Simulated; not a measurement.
# Band-structure calculation, with input and output: VMoSe4

VMoSe4 (6 atoms in the cell), computed with DFT PBE, scalar-relativistic, plane waves, PAW, no spin polarisation.

The structure was made by a generator, so it may or may not be a known phase.

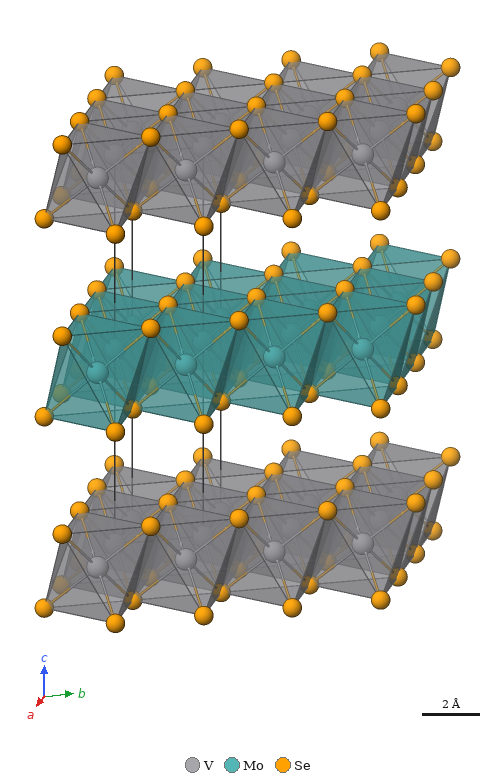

The structure (polyhedral view of the cell of the calculation, repeated 2 × 3 × 1, seen slightly off an axis; polyhedra are completed across the faces of the cell).

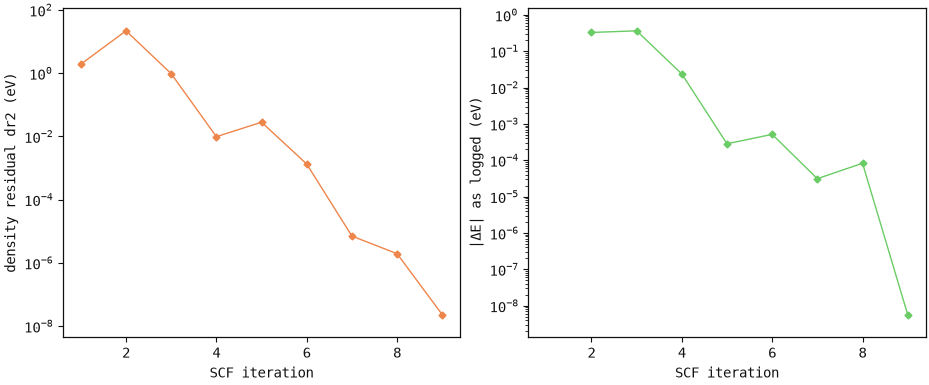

Convergence of the self-consistent field: density residual dr2 and size of the energy change against the SCF iteration. The residual falls unevenly and jumps up by a factor of two or more 2 times on the way down.

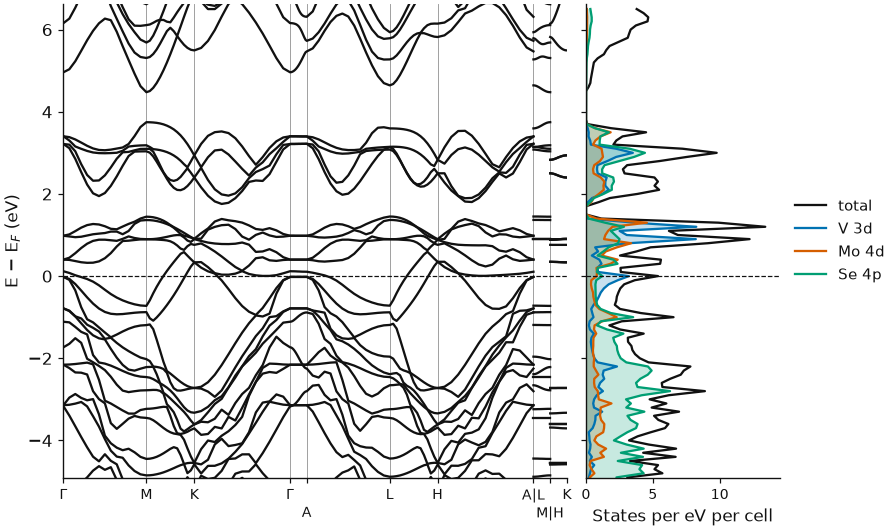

Band structure along Γ–M–K–Γ–A–L–H–A|L–M|H–K and density of states (projected on Löwdin-orthogonalised atomic shells), with energies from the Fermi level. Bands cross the Fermi level: a metal at this level of theory.

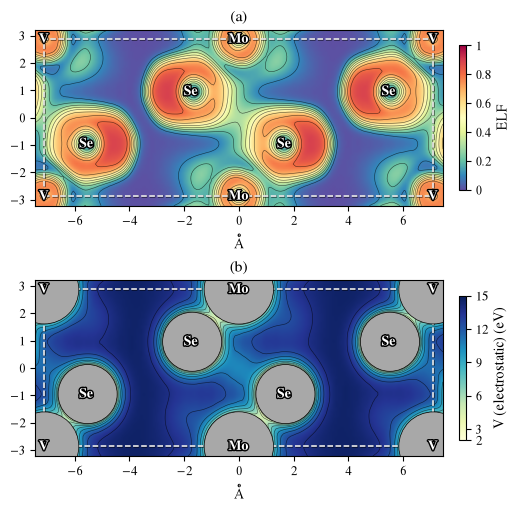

(a) electron localisation function; (b) electrostatic potential (local pseudopotential plus Hartree) felt by an electron on the (110) plane of the conventional cell. Grey discs, where drawn, cover atomic cores. The section cuts through V, Mo and Se sites. V–Se (2.48 Å): the ELF is about 0.55 at the midpoint (no shared pair; the contact is polar). Mo–Se (2.56 Å): the ELF is about 0.40 at the midpoint. The strong features right at V and Mo lie inside the PAW spheres (semicore, d or f shells) and say nothing about bonding. Outside the cores the potential energy rises away from the atoms and is highest about 2.5 Å from the nearest atoms; outside the discs it spans about 12 eV, and its zero is arbitrary. In a PAW calculation such maps are meaningful between the atoms, not at the nuclei.

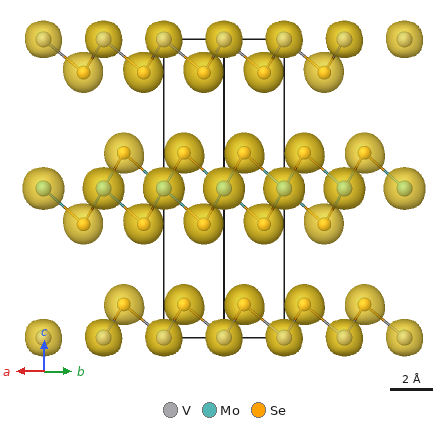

Isosurface of the valence charge density (pseudo) at 0.6 e/Å³ (yellow), seen along [110]. Sticks mark near contacts. The outline is the cell set on symmetry axes. At this value the density breaks into separate islands; it holds about 80 % of the electrons treated as valence (semicore included). It is pinched off along the V–Se (2.48 Å) and Mo–Se (2.56 Å) contacts. On the grid the lowest density along these lines, outside the cores, is 0.44 e/Å³ (V–Se, 2.48 Å) and 0.47 e/Å³ (Mo–Se, 2.56 Å).

The input that produced these results follows, with the program's output.

**Input**
```yaml
crystal:
  lattice:
    - [3.3139433004, 0.0, 0.0]
    - [-1.6569716502, 2.8699590849, 0.0]
    - [0.0, 0.0, 14.2229691943]
  atoms:
    - { symbol: V, position: [0.0, 0.0, 0.0] }
    - { symbol: Mo, position: [0.0, 0.0, 0.5] }
    - { symbol: Se, position: [0.3333333333, 0.6666666667, 0.1113907225] }
    - { symbol: Se, position: [0.3333333333, 0.6666666667, 0.6198538966] }
    - { symbol: Se, position: [0.6666666667, 0.3333333333, 0.3801461034] }
    - { symbol: Se, position: [0.6666666667, 0.3333333333, 0.8886092775] }
basis:
  ecutwfc: 420
kpoints:
  mp_grid: { grid: [12, 12, 4] }
  band_path:
    path:
      - [[0.0, 0.0, 0.0], [0.5, 0.0, 0.0], [0.33333333, 0.33333333, 0.0], [0.0, 0.0, 0.0], [0.0, 0.0, 0.5], [0.5, 0.0, 0.5], [0.33333333, 0.33333333, 0.5], [0.0, 0.0, 0.5]]
      - [[0.5, 0.0, 0.5], [0.5, 0.0, 0.0]]
      - [[0.33333333, 0.33333333, 0.5], [0.33333333, 0.33333333, 0.0]]
    npoints: 14
hamiltonian:
  xc: pbe
scf:
  occupations: { method: gaussian, width: 0.1 }
  n_extra_bands: 15
output:
  forces: true
  stress: true
  eigenvalues: true
  populations: true
  dos: { projected: true, de: 0.02, nscf_kmesh: { grid: [15, 15, 5] } }
  bader: true
  write_density: true
  write_potential: true
  elf: true
  volumetric_format: npy
```

Run as:
```bash
dft run input.yaml --threads 1 --pin off --max-ram 2560MiB --backend cpu --events-out ev --progress --plain --runs-dir out
```

**What the program printed**
```
scf.n_extra_bands = 15 over 46 filled bands (N_el = 91.0): the run solves 61 bands
Engine: dft, x86_64-unknown-linux-gnu
Pseudopotentials: kind: paw
Pseudopotential: V, paw, valence charge 13, recommended cutoff 420 eV (normal), V.paw
Pseudopotential: Mo, paw, valence charge 14, recommended cutoff 420 eV (normal), Mo.paw
Pseudopotential: Se, paw, valence charge 16, recommended cutoff 420 eV (normal), Se.paw
Functional definition: PBE
  parameter kappa = 0.804
  parameter beta = 0.06672455060314922
  exchange = pbe_x(kappa = kappa, mu = beta*pi^2/3)
  correlation = pbe_c(beta = beta)
Crystal: 6 atoms, lattice volume = 135.273 Å³
Basis set: ecut = 420 eV, 2687 PW (Γ), exchange–correlation on 48×48×192 points (8 copies of the dense FFT grid, shifted against one another)
Bands: 61, of which v1, the nominal top of the filled ones, is band 46 counted from 1 (45 counted from 0)
Symmetry: 12 space group operations
Space group: P-3m1 (ITA 164), of the structure as read, at distance tolerance 5.1e-5 Å
k-points: 69 of 576
Non-local potential: V, projectors of the file, l = 0: 3, l = 1: 2, l = 2: 3, l = 3: 1
Non-local potential: Mo, projectors of the file, l = 0: 3, l = 1: 2, l = 2: 2, l = 3: 1
Non-local potential: Se, projectors of the file, l = 0: 2, l = 1: 2, l = 2: 3, l = 3: 1
PAW form: soft (Blöchl's): semilocal exchange-correlation on the pseudo side does not see the compensation charge
PAW one-centre angular grid: V, 590 points (default); XC on 64 Gauss nodes
PAW one-centre angular grid: Mo, 590 points (default); XC on 64 Gauss nodes
PAW one-centre angular grid: Se, 590 points (default); XC on 64 Gauss nodes
Initial density: superposition of atomic densities (neutral atoms: chi_scale 0, normalization atom), corrected by the library's trained network
Initial wavefunctions: pseudopotential atomic-orbital guess
Functional: x = pbe(κ = 0.804, μ = 0.2195149727645171), c = pbe(β = 0.06672455060314922)
SCF iter   1: F=—  HF=-29748.249502 eV  |F-HF|=—  |Δ(HF+E_count)|=         —  Δρ=1.34e-2  dr2=1.92e0  ethr=1.77e-3  ⟨swp⟩=5.7  Hψ=15536  notcnv=0  defer=80
preconditioner: auto → LDOS  [metal: Δε(μ)=0.016 eV  Ē_g=9.705 eV  σ=0.100 eV  W_gap=0.09  n_scr=40 (ndim 8)  ℏωp=18.9 eV  f_vac=0.160  D(μ)=1.83/eV (n_scr^D=6)  β→1.0]
SCF iter   2: F=—  HF=-29748.576037 eV  |F-HF|=—  |Δ(HF+E_count)|=   3.27e-1  Δρ=4.00e-2  dr2=2.18e1  ethr=1.77e-3  ⟨swp⟩=1.8  Hψ=5101  notcnv=0  defer=482  recentre
SCF iter   3: F=—  HF=-29748.212819 eV  |F-HF|=—  |Δ(HF+E_count)|=   3.63e-1  Δρ=8.72e-3  dr2=9.59e-1  ethr=1.77e-3  ⟨swp⟩=1.8  Hψ=5008  notcnv=0  defer=114
SCF iter   4: F=—  HF=-29748.189242 eV  |F-HF|=—  |Δ(HF+E_count)|=   2.36e-2  Δρ=1.28e-3  dr2=9.76e-3  ethr=1.05e-3  ⟨swp⟩=1.0  Hψ=4321  notcnv=0  defer=219
SCF iter   5: F=—  HF=-29748.188957 eV  |F-HF|=—  |Δ(HF+E_count)|=   2.84e-4  Δρ=1.68e-3  dr2=2.80e-2  ethr=1.07e-5  ⟨swp⟩=2.0  Hψ=4646  notcnv=0  defer=291
SCF iter   6: F=—  HF=-29748.188442 eV  |F-HF|=—  |Δ(HF+E_count)|=   5.15e-4  Δρ=4.92e-4  dr2=1.33e-3  ethr=1.07e-5  ⟨swp⟩=1.0  Hψ=3682  notcnv=0  defer=291
SCF iter   7: F=—  HF=-29748.188411 eV  |F-HF|=—  |Δ(HF+E_count)|=   3.11e-5  Δρ=6.52e-5  dr2=7.00e-6  ethr=1.46e-6  ⟨swp⟩=1.0  Hψ=3682  notcnv=0  defer=291
SCF iter   8: F=—  HF=-29748.188494 eV  |F-HF|=—  |Δ(HF+E_count)|=   8.27e-5  Δρ=1.30e-5  dr2=1.94e-6  ethr=7.69e-9  ⟨swp⟩=2.0  Hψ=4615  notcnv=0  defer=291
SCF iter   9: F=-29748.188494 eV  HF=-29748.188494 eV  |F-HF|=6.02e-9  |Δ(HF+E_count)|=   5.67e-9  Δρ=2.90e-6  dr2=2.29e-8  ethr=1.10e-10  ⟨swp⟩=13.6  Hψ=31048  notcnv=0
SCF 1 converged in 9 iterations: F = -29748.188494 eV  dr2 = 2.29e-8
  greatest PAW one-centre occupation: 1.000 electrons in one spin orbital (limit 2), on the Se atom at site 4 (counted from 0), in its partial waves of l = 2
NSCF: frozen V_eff on 129 k-points
NSCF: frozen V_eff on 119 k-points
SCF converged after 9 iterations
Free energy (F): -29748.188494 eV
Harris-Foulkes:  -29748.188494 eV  (|F-HF|=6.02e-9)
Internal energy: -29748.166946 eV  (E = F + TS)
E sigma→0 (E₀):  -29748.177720 eV
Entropy (-TS):   -0.021548 eV (-3.591 meV/atom)
Fermi energy:    9.978975 eV
--- Per-component energies (eV) ---
  E_band       = -1894.533013
  E_kinetic    = 1249.928341
  E_local      = -14112.322333  (includes V_loc(G=0)·N_el)
  E_nonlocal   = -2284.302740
  E_hartree    = 6752.973610
  E_xc         = -730.655136
  E_vxc        = -786.948840  (∫ρ·V_xc dr)
  E_paw        = -11959.692623  (= ΣΔE_a)
  E_vpaw       = 533.171355  (= ΣTr[D̂ρ^β])
  E_aug_tail   = -0.001981  (compensation charges beyond the density's cutoff)
  E_ewald      = -8664.094084
  E_smearing   = -0.021548  (= −TS)
  E_closure    = -0.000000  (closes the sum)
  Σ components = -29748.188494   (vs F -29748.188494, Δ=0.00e0)
--- Forces (eV/Å), atoms counted from 1 ---
  atom   1  V      0.00000000     0.00000000     0.00000000
  atom   2  Mo     0.00000000     0.00000000     0.00000000
  atom   3  Se     0.00000000    -0.00000000    -0.00041865
  atom   4  Se     0.00000000    -0.00000000     0.00253587
  atom   5  Se    -0.00000000     0.00000000    -0.00253587
  atom   6  Se    -0.00000000     0.00000000     0.00041865
  max |Σ_I F_I| component: 2.31e-18 eV/Å
--- Stress (GPa, compression-positive) ---
        0.005478      -0.000000       0.000000
       -0.000000       0.005478       0.000000
        0.000000       0.000000       0.014858
  P = ⅓ Tr σ = 0.0086 GPa (0.086 kbar)
--- Band table (eV; the first three rows and the last of 69) ---
  k-point 0: bands = ["-54.6495", "-51.6561", "-38.1960", "-38.1960", "-38.1958", "-38.1958", "-38.1501", "-38.1501", "-38.1500", "-38.1500", "-38.1312", "-38.1310", "-37.6608", "-37.6608", "-37.6604", "-37.6604", "-37.6194", "-37.6194", "-37.6193", "-37.6193", "-37.6020", "-37.6016", "-28.4971", "-28.4971", "-28.4164", "-25.7183", "-25.6617", "-25.6617", "-4.8555", "-4.4541", "-4.0198", "-3.5408", "3.8776", "4.7608", "6.8116", "6.8370", "6.8370", "7.8222", "7.8222", "8.2462", "8.8679", "9.1929", "9.1929", "9.9586", "9.9586", "10.0967", "10.3799", "10.3799", "10.9606", "10.9606", "13.1944", "13.1944", "13.3817", "13.3817", "14.9399", "16.1363", "16.7375", "17.2817", "17.3080", "19.2799", "19.8810"]
  k-point 1: bands = ["-54.6495", "-51.6561", "-38.1960", "-38.1960", "-38.1958", "-38.1958", "-38.1501", "-38.1501", "-38.1500", "-38.1500", "-38.1312", "-38.1310", "-37.6608", "-37.6608", "-37.6604", "-37.6604", "-37.6194", "-37.6194", "-37.6193", "-37.6193", "-37.6020", "-37.6016", "-28.4971", "-28.4971", "-28.4164", "-25.7183", "-25.6617", "-25.6617", "-4.8545", "-4.4581", "-4.0144", "-3.5434", "3.9038", "4.7007", "6.8370", "6.8370", "6.9609", "7.8222", "7.8222", "8.0020", "9.0006", "9.1929", "9.1929", "9.9586", "9.9586", "10.0910", "10.3801", "10.3801", "10.9603", "10.9603", "13.1965", "13.1965", "13.3796", "13.3796", "15.1029", "16.0650", "16.4764", "16.8386", "18.0554", "19.1563", "19.8813"]
  k-point 2: bands = ["-54.6495", "-51.6561", "-38.1960", "-38.1960", "-38.1958", "-38.1958", "-38.1501", "-38.1501", "-38.1500", "-38.1500", "-38.1312", "-38.1310", "-37.6608", "-37.6608", "-37.6604", "-37.6604", "-37.6194", "-37.6194", "-37.6193", "-37.6193", "-37.6020", "-37.6016", "-28.4971", "-28.4971", "-28.4164", "-25.7183", "-25.6617", "-25.6617", "-4.8534", "-4.4620", "-4.0089", "-3.5461", "3.9333", "4.6396", "6.8370", "6.8370", "7.1773", "7.7280", "7.8222", "7.8222", "9.0941", "9.1929", "9.1929", "9.9586", "9.9586", "10.0849", "10.3802", "10.3802", "10.9600", "10.9600", "13.1986", "13.1986", "13.3776", "13.3776", "15.4479", "15.7045", "16.2904", "16.8136", "18.5326", "18.9161", "19.8816"]
  k-point 68: bands = ["-54.6399", "-51.6322", "-38.1941", "-38.1935", "-38.1935", "-38.1934", "-38.1514", "-38.1513", "-38.1513", "-38.1502", "-38.1289", "-38.1289", "-37.6589", "-37.6581", "-37.6581", "-37.6580", "-37.6206", "-37.6206", "-37.6205", "-37.6198", "-37.5996", "-37.5996", "-28.5621", "-28.5621", "-28.3925", "-25.8279", "-25.8279", "-25.6597", "-2.8745", "-2.8745", "-2.3205", "-2.3205", "4.7714", "4.7714", "4.7906", "5.3921", "5.4313", "5.4313", "6.2929", "6.3683", "6.3683", "6.6368", "7.2550", "7.2550", "10.3268", "10.3268", "10.7395", "10.8611", "10.8611", "10.8778", "12.4806", "12.4806", "12.8091", "12.8091", "15.7977", "16.1237", "17.3117", "17.3117", "17.4657", "17.4657", "19.0751"]
--- Löwdin populations: 6 sites ---
  site symbol       q [e]
     0      V     12.3983
     1     Mo     13.7203
     2     Se     16.2189
     3     Se     16.0457
     4     Se     16.0457
     5     Se     16.2189
  spilling = 0.003870 (of n_electrons = 91.000000)
--- Bader charges: 6 sites ---
  site symbol  charge [e]  shift [e]
     0      V      1.2655     0.0014
     1     Mo      1.0161     0.0010
     2     Se     -0.6459     0.0007
     3     Se     -0.4952     0.0005
     4     Se     -0.4952     0.0005
     5     Se     -0.6453     0.0007
  estimated error of the sums over rays = 9.0e-4 e
```

**Key numbers**

```tsv
quantity	value
outcome	converged
space group (tolerance 0.01 Å)	P-3m1 (164)
electrons treated	91
free energy	−29748.1885 eV
Fermi energy	9.979 eV
gap on the k-point mesh	none (metallic)
pressure	0.01 GPa
largest force (length of the vector)	0.003 eV/Å
hardware	1 thread of Intel Xeon (Granite Rapids), 176 GiB of memory available, shared host
wall time	73 s
peak memory	0.93 GiB
```

**Remarks**

The run has no spin polarisation, so a magnetic state may lie lower.
